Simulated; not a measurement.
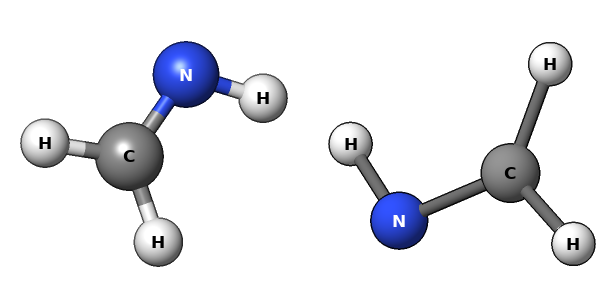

The same structure drawn twice, from different directions.

The computed structure is the end point of a PBE0-D4/def2-TZVP optimisation.

Which formula does it have?

Answer. CH3N, 5 atoms: 1 carbon, 3 hydrogen and 1 nitrogen.

What is the point group of this geometry?

Answer. Cs.

How many sets of symmetry-equivalent atoms are there?

Answer. 5: 1 N, 1 C, 1 H, 1 H, 1 H.

The parts below concern this one geometry. Atoms keep their numbers from picture to picture.

## Shape

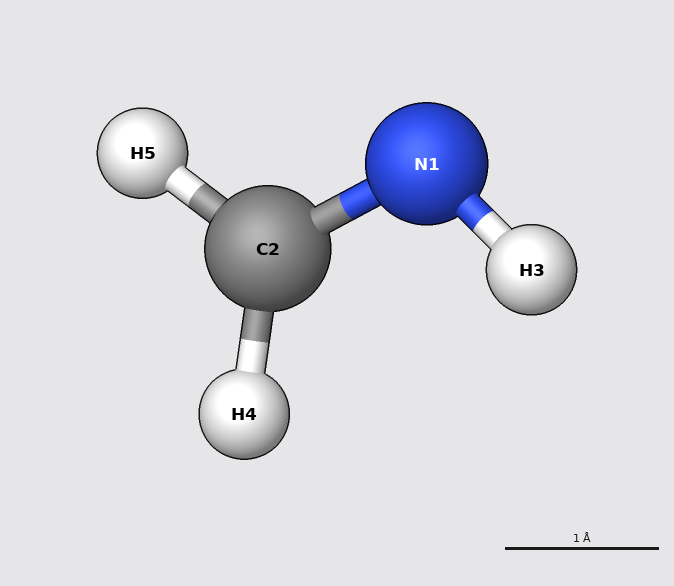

The atoms are numbered.

What are the angles C2–N1–H3, N1–C2–H4, N1–C2–H5, H4–C2–H5?

```tsv
angle	degrees
C2–N1–H3	111.0
N1–C2–H4	124.9
N1–C2–H5	118.8
H4–C2–H5	116.3
```

## Dipole moment

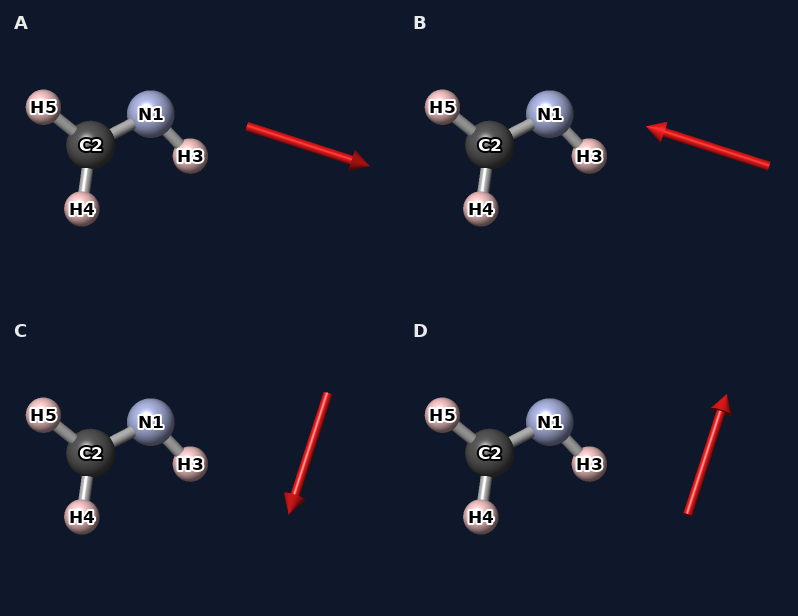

The same molecule four times, each with an arrow. Level of theory: RKS PBE0-D4/def2-TZVP.

Which arrow points along the dipole moment, from the negative to the positive end?

Answer. C. The dipole moment is 2.01 D; it points from the side of N1 to the side of H4 (the outermost atoms at the two ends).

## Electronic properties

Properties computed with RKS PBE0-D4/def2-TZVPP.

What does the calculation give?

- HOMO energy (Kohn–Sham orbital): −7.78 eV
- LUMO energy (Kohn–Sham orbital): −0.45 eV
- HOMO–LUMO gap: 7.33 eV

## Vibrations

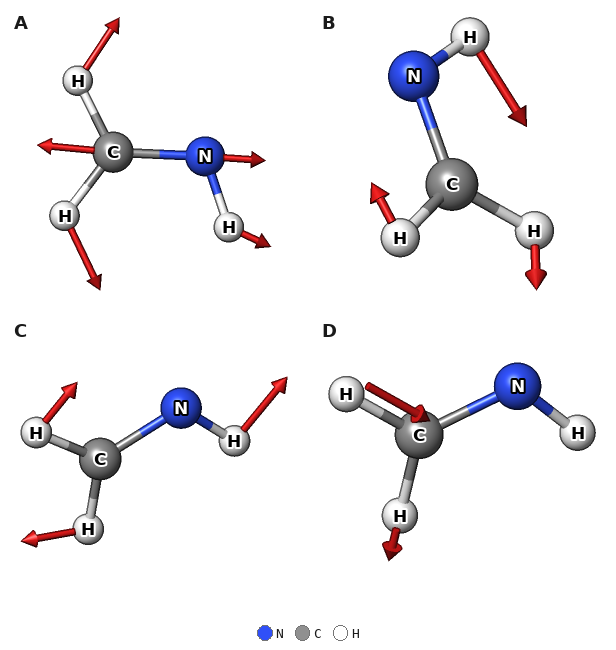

4 normal modes of one molecule or complex, as arrows. Harmonic vibrations computed with RKS PBE0-D4/def2-TZVP at a stationary point of the same level.

Match the panels to the wavenumbers 1071 cm⁻¹, 1368 cm⁻¹, 1738 cm⁻¹, 3132 cm⁻¹.

Answer. A: 1738 cm⁻¹
B: 1368 cm⁻¹, angle bending
C: 1071 cm⁻¹, H–C–N bending
D: 3132 cm⁻¹, out-of-phase stretching of 2 C–H bonds

Wall time of the runs with 5 atoms in the input: PBE0-D4/def2-TZVPP, 0.35 s; PBE0-D4/def2-TZVP relaxation, 2.1 s; PBE0-D4/def2-TZVP vibrational analysis, 6.5 s. They ran on 4 threads (processor not recorded). This isn't a like-for-like benchmark. The program was a development build.
